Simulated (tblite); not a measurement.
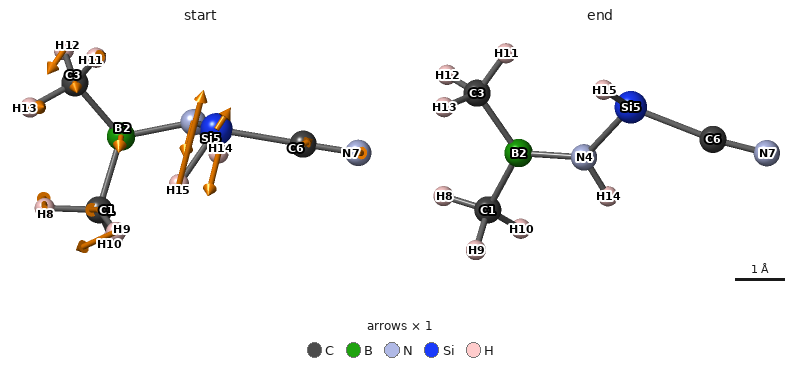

The structure of C$_{3}$H$_{8}$BN$_{2}$Si (multiplicity 2) before (left) and after (right) a relaxation, at one scale. The orange arrows give the displacements, at their true length.

A ball-and-stick model, seen at a tilt.

Level of theory: GFN2-xTB geometry optimisation, gas phase in tblite 0.8.0. 

Q: What changed between the two?

A: After 137 geometry steps the energy has fallen by 133.9 kJ/mol. The largest move after the best rigid fit is that of H15, 2.14 Å. By element the largest moves are H 2.14 Å, N 1.02 Å, C 0.68 Å, Si 0.55 Å, B 0.50 Å. Some distances before and after: B2–N4 1.533 → 1.409 Å, N4–Si5 1.805 → 1.733 Å, C1–H8 1.125 → 1.087 Å, C3–H13 1.120 → 1.090 Å. Bond angles that change, for instance: B2–N4–Si5 105.3° → 130.6°, N4–Si5–H15 106.1° → 115.9°, B2–C1–H8 104.6° → 113.1°.

Timing: the GFN2-xTB geometry optimisation behind this (15 atoms in its input) took 0.89 s of wall time on one thread of Arm Neoverse V1, with a peak memory of 0.18 GiB. The host was shared with other jobs, which can slow a run.
